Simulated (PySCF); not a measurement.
# RuSF₂: singlet, from a PBE0 minimum start

The task is one start of a wider search on RuSF₂: the singlet, from a PBE0 minimum start. It is relaxed, tested by its Hessian and followed downhill if it is a saddle.

Method: PBE0, basis Ru def2-SVP with ECP28, S def2-SVP, F def2-SVP, scalar-relativistic core potentials, no spin–orbit coupling, density fitting; program: PySCF 2.14.0.

**1. The starting structure**

4 atoms, charge 0, spin multiplicity 1.

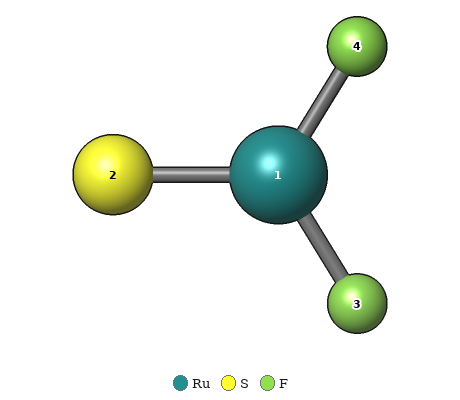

As it starts; ruthenium teal, sulfur yellow, fluorine green; atoms are numbered from 1 in the order of the file.

```xyz
4
charge 0 multiplicity 1
Ru    0.0806    0.1396    0.0000
S    -0.9189   -1.5916    0.0000
F     1.9063    0.1850    0.0000
F    -0.7929    1.7434    0.0000
```

**2. First SCF at the start**

The steps below are one call of a driver around PySCF. For each, scf.py gives the equivalent set-up of the SCF; relaxations use the driver's own optimiser. After this first run the driver tries any further starts and a stability analysis.

scf.py

```python
from pyscf import gto, scf, dft
mol = gto.M(atom='''
Ru     0.080616     0.139631     0.000000
S     -0.918942    -1.591649    -0.000000
F      1.906256     0.184998     0.000000
F     -0.792911     1.743367     0.000000''',
    basis={'Ru': 'def2-SVP', 'S': 'def2-SVP', 'F': 'def2-SVP'},
    ecp={'Ru': 'def2-SVP'},
    charge=0, spin=0)
mf = dft.RKS(mol, xc='PBE0')
mf.grids.atom_grid = (50, 194)
aux = {'Ru': 'def2-universal-JKFIT', 'S': 'def2-universal-JKFIT', 'F': 'def2-universal-JKFIT'}
mf = mf.density_fit(auxbasis=aux)
mf.conv_tol = 1e-08
mf.diis_space = 10
mf.max_cycle = 60
mf.init_guess = 'minao'
mf.verbose = 4
mf.kernel()
```

On the command line:

```bash
$ OMP_NUM_THREADS=2 python axn.py task.json out
```

What it wrote:

```text
init E= -682.920051850565
  HOMO = -0.589863045325956  LUMO = -0.50126090016364  gap/eV = 2.41099
cycle= 1 E= -691.012404619451  delta_E= -8.09  |g|= 2.09  |ddm|= 3.19
  HOMO = 0.0151481829845961  LUMO = 0.0744874851944755  gap/eV = 1.61470
cycle= 2 E= -682.165075781298  delta_E= 8.85  |g|=  5.9  |ddm|= 9.13
  HOMO = -0.163666248153101  LUMO = -0.152917723629844  gap/eV = 0.29248
cycle= 3 E= -691.317830566408  delta_E= -9.15  |g|= 1.58  |ddm|= 8.08
  HOMO = -0.212475605487789  LUMO = -0.19043807122624  gap/eV = 0.59967
cycle= 4 E= -692.038807572691  delta_E= -0.721  |g|= 0.538  |ddm|= 3.04
  HOMO = -0.260990326856035  LUMO = -0.212159962205817  gap/eV = 1.32874
cycle= 5 E= -692.121057603695  delta_E= -0.0823  |g|= 0.183  |ddm|= 0.735
  HOMO = -0.274308369082416  LUMO = -0.187318817910835  gap/eV = 2.36711
cycle= 6 E= -692.126789608006  delta_E= -0.00573  |g|= 0.124  |ddm|= 0.236
  HOMO = -0.270045025202434  LUMO = -0.175777081684721  gap/eV = 2.56516
cycle= 7 E= -692.129082721876  delta_E= -0.00229  |g|= 0.0742  |ddm|= 0.137
  HOMO = -0.276955383711922  LUMO = -0.180196074016756  gap/eV = 2.63295
cycle= 8 E= -692.130228950316  delta_E= -0.00115  |g|= 0.0228  |ddm|= 0.0616
  HOMO = -0.278137562088611  LUMO = -0.180098649055203  gap/eV = 2.66777
cycle= 9 E= -692.130351492466  delta_E= -0.000123  |g|= 0.0158  |ddm|= 0.0316
  HOMO = -0.279519898408991  LUMO = -0.179874533169155  gap/eV = 2.71149
cycle= 10 E= -692.130445353172  delta_E= -9.39e-05  |g|= 0.00229  |ddm|= 0.0324
  HOMO = -0.279671109945994  LUMO = -0.179815337126964  gap/eV = 2.71721
cycle= 11 E= -692.13044702492  delta_E= -1.67e-06  |g|= 0.00208  |ddm|= 0.00638
  HOMO = -0.279689115450425  LUMO = -0.179793137238457  gap/eV = 2.71831
cycle= 12 E= -692.130447977541  delta_E= -9.53e-07  |g|= 0.000361  |ddm|= 0.00207
  HOMO = -0.279763376330779  LUMO = -0.179803673527007  gap/eV = 2.72004
cycle= 13 E= -692.130448127465  delta_E= -1.5e-07  |g|= 0.00017  |ddm|= 0.00208
  HOMO = -0.279770098524341  LUMO = -0.179801012523671  gap/eV = 2.72030
cycle= 14 E= -692.130448141272  delta_E= -1.38e-08  |g|= 1.79e-05  |ddm|= 0.000516
  HOMO = -0.279771962715285  LUMO = -0.179800516738126  gap/eV = 2.72036
cycle= 15 E= -692.130448141789  delta_E= -5.18e-10  |g|= 8.33e-06  |ddm|= 9.98e-05
  HOMO = -0.279771231734106  LUMO = -0.179800152473004  gap/eV = 2.72035
Extra cycle  E= -692.13044814202  delta_E= -2.31e-10  |g|= 1.13e-05  |ddm|= 6.72e-05
converged SCF energy = -692.13044814202
```

This step, with its further starts and checks, took 5.2 s on 2 threads of Arm Neoverse N1, shared host.

The test of internal stability found no lower closed-shell solution.

**3. PBE0 minimum start, singlet: relaxation**

The program finds C2v symmetry in the start, which this walk keeps. Threshold on the gradient: 0.0003 Eh/bohr, with a further test on the energy change.

scf.py: that of step 2 with these lines changed.

```diff
@@ -3,4 +3,4 @@
-Ru     0.080616     0.139631     0.000000
-S     -0.918942    -1.591649    -0.000000
-F      1.906256     0.184998     0.000000
-F     -0.792911     1.743367     0.000000''',
+Ru     0.080695     0.139767     0.000000
+S     -0.918863    -1.591513     0.000000
+F      1.906335     0.185134     0.000000
+F     -0.792832     1.743504     0.000000''',
@@ -17 +16,0 @@
-mf.init_guess = 'minao'
```

Energy and gradient, step by step:

```csv
step,energy (Eh),change (kJ/mol),largest symmetric gradient (Eh/bohr)
0,-692.130448,0.00,0.00031
1,-692.130448,0.00,0.00002
```

The walk took 4.5 s.

Positions (Å) and forces (eV/Å) along the way:

```
step 0
Ru   0.081   0.140   0.000   0.004   0.019   0.000
S   -0.919  -1.592   0.000  -0.006  -0.004   0.000
F    1.906   0.185   0.000  -0.008  -0.007   0.000
F   -0.793   1.744   0.000   0.010  -0.007   0.000
step 1
Ru   0.081   0.140   0.000  -0.005   0.002   0.000
S   -0.919  -1.592   0.000  -0.003   0.002   0.000
F    1.906   0.185   0.000   0.003  -0.006   0.000
F   -0.793   1.743   0.000   0.005   0.003   0.000
```

It settles in C2v symmetry, 0.0 kJ/mol below the start, after 1 steps: Ru–F 1.826 Å (×2), Ru–S 1.999 Å; F–Ru–F 117.2°, F–Ru–S 121.4° (×2).

**4. Frequencies**

The point is checked on the finer grid, and tightened if its gradient asks for it. The Hessian and the dipole derivatives come from central differences of analytic gradients, with steps of 0.02 bohr.

scf.py: that of step 3 with these lines changed.

```diff
@@ -3,4 +3,4 @@
-Ru     0.080695     0.139767     0.000000
-S     -0.918863    -1.591513     0.000000
-F      1.906335     0.185134     0.000000
-F     -0.792832     1.743504     0.000000''',
+Ru     0.080594     0.139593     0.000000
+S     -0.918976    -1.591709     0.000000
+F      1.906244     0.185183     0.000000
+F     -0.792744     1.743449     0.000000''',
@@ -11 +11 @@
-mf.grids.atom_grid = (50, 194)
+mf.grids.atom_grid = (75, 302)
@@ -14 +14 @@
-mf.conv_tol = 1e-08
+mf.conv_tol = 1e-10
```

This SCF starts from the last density.

SCF at the final geometry:

```text
init E= -692.13040453888
  HOMO = -0.279770014863022  LUMO = -0.179801745901616  gap/eV = 2.72028
cycle= 1 E= -692.130404538869  delta_E= 1.15e-11  |g|= 8.31e-06  |ddm|= 9.21e-06
  HOMO = -0.279772014843449  LUMO = -0.179802137690865  gap/eV = 2.72032
Extra cycle  E= -692.130404538633  delta_E= 2.36e-10  |g|= 3.14e-05  |ddm|= 3.36e-05
converged SCF energy = -692.130404538633
```

The whole step took 52 s.

Geometry: C2v; Ru–F 1.826 Å (×2), Ru–S 1.999 Å; F–Ru–F 117.1°, F–Ru–S 121.4° (×2).

Harmonic modes (main isotopes):

```
symmetry  ω (cm⁻¹)  IR (km/mol)     type
      b2       109          3.3     bend
      b1       144          4.0     bend
      a1       164          3.7     bend
      a1       603         12.0  stretch
      b2       671          139  stretch
      a1       687          124  stretch
```

Every mode is real; the point is a minimum.

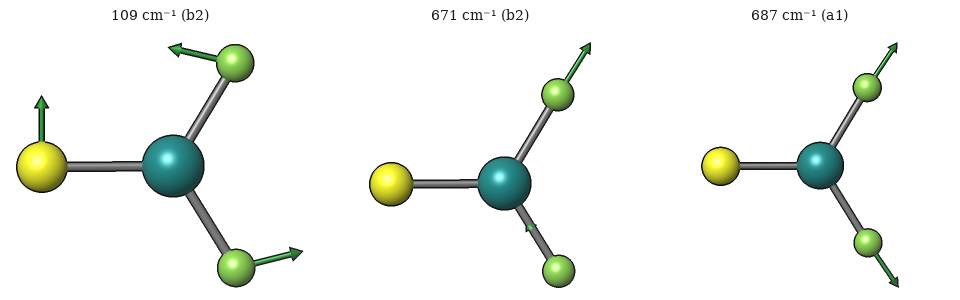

Displacements of 3 of the modes, as arrows (one member where a mode is degenerate).

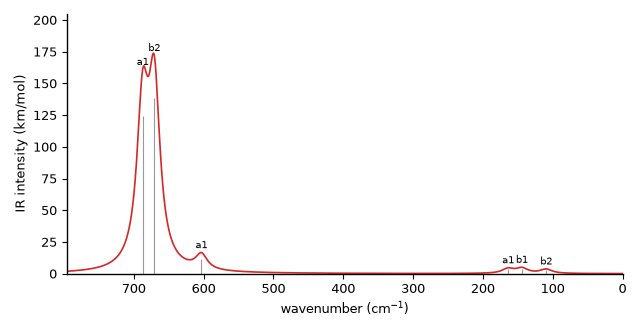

The harmonic infrared spectrum (widths in cm⁻¹). Lines are broadened to a width of 20 cm⁻¹ (Lorentzian).

Properties at this point:

| Property | Result |
| --- | --- |
| Dipole moment | 2.14 D |
| Highest occupied level | -7.61 eV |
| Lowest empty level | -4.89 eV |
| Rotational constants | 0.1827, 0.1069, 0.06742 cm⁻¹ |
| Zero-point energy | 14.2 kJ/mol |
| Principal polarisabilities | 33.7, 40.2, 65.9 bohr³ |
| Atomisation energy without zero-point energy | 1113 kJ/mol |
| Principal traceless quadrupole moments about the centre of mass | -5.96, 1.52, 4.44 D Å |
| Entropy at 298.15 K and 1 bar | 319.0 J/(mol K) |
| Heat capacity Cp at 298.15 K | 68.8 J/(mol K) |
| Enthalpy at 298.15 K above 0 K | 16.20 kJ/mol |
| Rotational symmetry number | 2 |

Populations by atom (charges in e):

```csv
atom,Mulliken,Löwdin,polar tensor,Mayer order to Ru1
Ru1,0.65,-0.21,1.47,–
S2,0.04,0.47,-0.30,2.52
"F3,4",-0.35,-0.13,-0.59,0.93
```

Outer orbital energies (eV). occupied: -12.70, -12.38, -11.90, -11.16, -10.43, -9.79, -7.64, -7.61; empty: -4.89, -3.67, -3.60, 0.35.

Mulliken populations on Ru1 (outside its core potential): s 2.51, p 6.40, d 6.43, f 0.02.

**5. A spin-polarised start**

A stability analysis found the closed shell of the lowest minimum unstable towards spin polarisation, so the unrestricted solution is followed.

The program finds C2v symmetry in the start, which may break.

scf.py: that of step 4 with these lines changed.

```diff
@@ -3,4 +3,4 @@
-Ru     0.080594     0.139593     0.000000
-S     -0.918976    -1.591709     0.000000
-F      1.906244     0.185183     0.000000
-F     -0.792744     1.743449     0.000000''',
+Ru     0.080675     0.139734     0.000000
+S     -0.918895    -1.591568     0.000000
+F      1.906325     0.185324     0.000000
+F     -0.792663     1.743590     0.000000''',
@@ -10,2 +10,2 @@
-mf = dft.RKS(mol, xc='PBE0')
-mf.grids.atom_grid = (75, 302)
+mf = dft.UKS(mol, xc='PBE0')
+mf.grids.atom_grid = (50, 194)
@@ -14 +14 @@
-mf.conv_tol = 1e-10
+mf.conv_tol = 1e-08
```

Energy and gradient, step by step:

```csv
step,energy (Eh),change (kJ/mol),largest gradient (Eh/bohr)
0,-692.137484,0.00,0.04099
1,-692.141616,-10.85,0.01170
2,-692.144390,-18.13,0.01051
3,-692.145166,-20.17,0.00730
4,-692.145237,-20.36,0.00556
5,-692.145547,-21.17,0.00176
6,-692.145564,-21.21,0.00034
7,-692.145565,-21.21,0.00007
```

The walk took 43 s.

Geometry (Å) and forces (eV/Å) at some steps:

```
step 0
Ru   0.081   0.140   0.000   1.202   2.108   0.000
S   -0.919  -1.592   0.000  -0.719  -1.250   0.001
F    1.906   0.185   0.000  -0.071  -0.532   0.000
F   -0.793   1.744   0.000  -0.412  -0.326  -0.001
step 1
Ru   0.106   0.185   0.000   0.350   0.602   0.002
S   -0.917  -1.589   0.000   0.093   0.168   0.000
F    1.930   0.139   0.000  -0.212  -0.389  -0.001
F   -0.844   1.742   0.000  -0.230  -0.381  -0.001
step 4
Ru   0.174   0.301   0.032  -0.157  -0.286  -0.172
S   -0.851  -1.472  -0.006   0.106   0.186   0.037
F    1.964  -0.034  -0.013  -0.086   0.110   0.068
F   -1.011   1.682  -0.013   0.137  -0.009   0.066
step 7
Ru   0.162   0.281   0.000  -0.001  -0.004   0.000
S   -0.858  -1.486   0.002   0.001   0.004   0.000
F    1.956  -0.008  -0.001  -0.001  -0.002   0.000
F   -0.985   1.690  -0.001   0.002   0.002   0.000
```

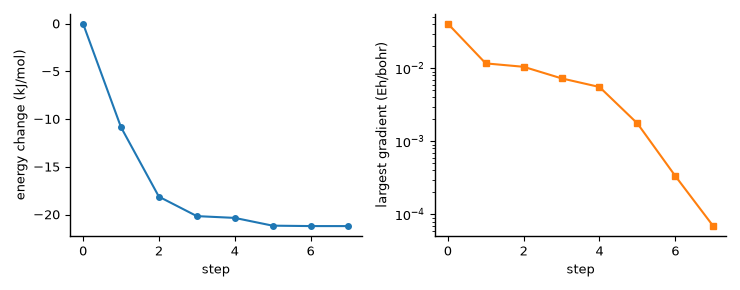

How energy and gradient fall.

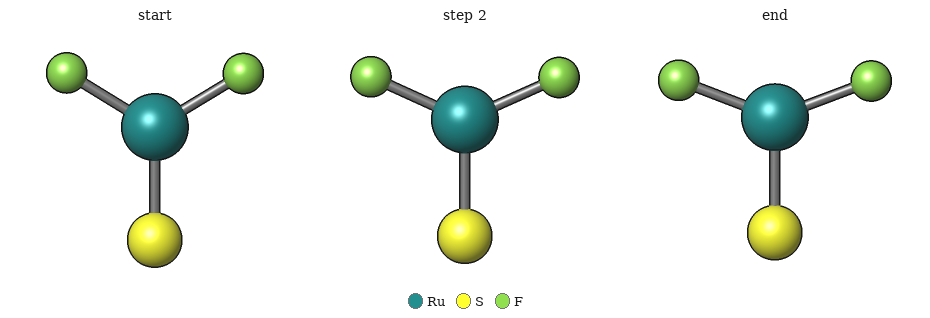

Start and end of the relaxation, with a step between.

It settles in C2v symmetry, 21.2 kJ/mol below the start, after 7 steps: Ru–F 1.817 Å (×2), Ru–S 2.041 Å; F–Ru–F 138.3°, F–Ru–S 110.9° (×2).

**6. Hessian and properties**

The same treatment as at the point before.

scf.py: that of step 5 with these lines changed.

```diff
@@ -3,4 +3,4 @@
-Ru     0.080675     0.139734     0.000000
-S     -0.918895    -1.591568     0.000000
-F      1.906325     0.185324     0.000000
-F     -0.792663     1.743590     0.000000''',
+Ru     0.117488     0.203496    -0.000207
+S     -0.902580    -1.563320     0.001588
+F      1.911996    -0.082102    -0.000786
+F     -1.027105     1.614783    -0.000770''',
@@ -11 +11 @@
-mf.grids.atom_grid = (50, 194)
+mf.grids.atom_grid = (75, 302)
@@ -14 +14 @@
-mf.conv_tol = 1e-08
+mf.conv_tol = 1e-10
```

SCF at the final geometry:

```text
init E= -692.145496164431
[... the frontier-level lines of each cycle are left out ...]
cycle= 1 E= -692.145496164433  delta_E= -1.82e-12  |g|= 4.28e-06  |ddm|= 7e-06
Extra cycle  E= -692.14549616437  delta_E= 6.34e-11  |g|= 1.28e-05  |ddm|= 1.31e-05
converged SCF energy = -692.14549616437  <S^2> = 1.0374665  2S+1 = 2.2693316
```

The whole step took 1.9 min on 2 threads of Arm Neoverse N1, shared host.

Geometry: C2v; Ru–F 1.817 Å (×2), Ru–S 2.040 Å; F–Ru–F 138.1°, F–Ru–S 111.0° (×2).

Harmonic modes (main isotopes):

```tsv
symmetry	ω (cm⁻¹)	IR (km/mol)	μ (u)	type
b2	152	0.3	26.19	bend
b1	159	4.9	28.18	bend
a1	183	3.5	21.74	bend
a1	563	11.0	37.25	stretch
a1	660	77.4	19.90	stretch
b2	709	150	23.71	stretch
```

Every mode is real; the point is a minimum.

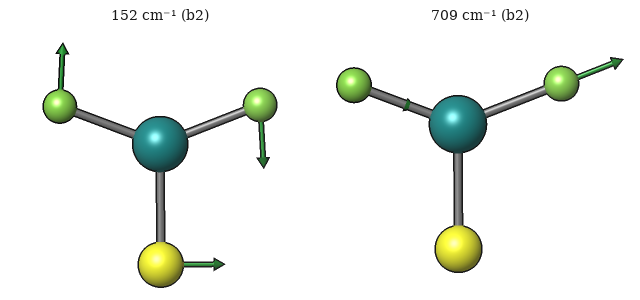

How the atoms move in 2 of the modes.

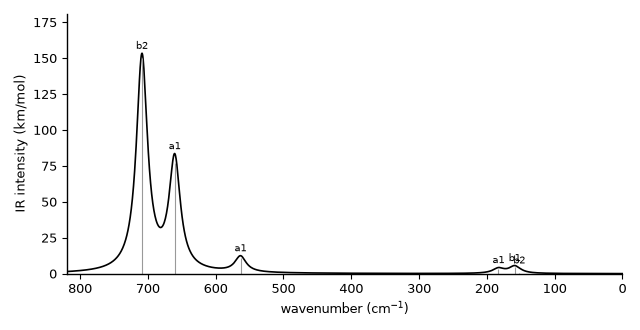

The harmonic infrared spectrum (widths in cm⁻¹). Lines are broadened to a width of 20 cm⁻¹ (Lorentzian).

Properties at this point:

```yaml
Dipole_moment: 0.72 D
Highest_occupied_level: -7.50 eV
Lowest_empty_level: -4.31 eV
Rotational_constants: 0.1541, 0.1208, 0.06771 cm⁻¹
Zero-point_energy: 14.5 kJ/mol
Principal_polarisabilities: 33.1, 40.1, 65.0 bohr³
Atomisation_energy_without_zero-point_energy: 1153 kJ/mol
Principal_traceless_quadrupole_moments_about_the_centre_of_mass: -6.32, 1.38, 4.94 D Å
Entropy_at_298.15_K_and_1_bar: 315.1 J/(mol K)
Heat_capacity_Cp_at_298.15_K: 68.8 J/(mol K)
Enthalpy_at_298.15_K_above_0_K: 15.89 kJ/mol
Rotational_symmetry_number: 2
Spin_squared_⟨S²⟩: 1.037
```

Populations by atom (charges in e):

```
atom  Mulliken  Löwdin  polar tensor  spin (Mulliken)  Mayer order to Ru1
 Ru1      0.64   -0.17          1.27            -0.56                   –
  S2      0.05    0.42         -0.18             0.72                2.23
F3,4     -0.35   -0.13         -0.55            -0.08                0.96
```

Mulliken populations on Ru1 (outside its core potential): s 2.52, p 6.40, d 6.41, f 0.02.

**7. The points found, side by side**

| spin | group | bonds | imaginary modes (cm⁻¹) | ΔE (kJ/mol) | with zero-point energy |
| --- | --- | --- | --- | --- | --- |
| broken-symmetry (Ms = 0) | C2v | Ru–F 1.817 Å (×2), Ru–S 2.040 Å | none | 0.0 | 0.0 |
| singlet | C2v | Ru–F 1.826 Å (×2), Ru–S 1.999 Å | none | 39.6 | 39.3 |

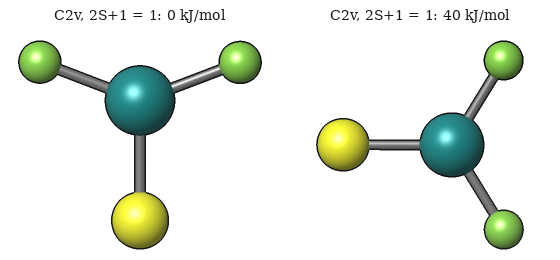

The points, lowest first (ruthenium teal, sulfur yellow, fluorine green).

**8. Outcome**

| quantity | value |
| --- | --- |
| minimum | broken-symmetry (Ms = 0), C2v |
| geometry | Ru–F 1.817 Å (×2), Ru–S 2.040 Å; F–Ru–F 138.1°, F–Ru–S 111.0° (×2) |
| wavenumbers (cm⁻¹) | 152 (b2), 159 (b1), 183 (a1), 563 (a1), 660 (a1), 709 (b2) |
| dipole moment | 0.72 D |
| highest occupied, lowest empty level (either spin) | -7.50, -4.31 eV |
| polar-tensor charge of Ru1 | +1.27 e |
| zero-point energy | 14.5 kJ/mol |
| entropy at 298.15 K | 315.1 J/(mol K) |
| atomisation energy (no zero-point energy) | 1153 kJ/mol |
| ⟨S²⟩ | 1.037 |

In words: The molecule stays C2v, as typed, and the end point is a minimum. The determinant is spin-contaminated (⟨S²⟩ = 1.04 against 0.00), so it is no pure spin state. In the infrared the band at 709 cm⁻¹ (b2, stretch) leads. Only this shape and spin were tried, so other structures or states may lie lower. The determinant is spin-contaminated (⟨S²⟩ = 1.04, pure value 0.00).

The search up to here took 4.4 min.
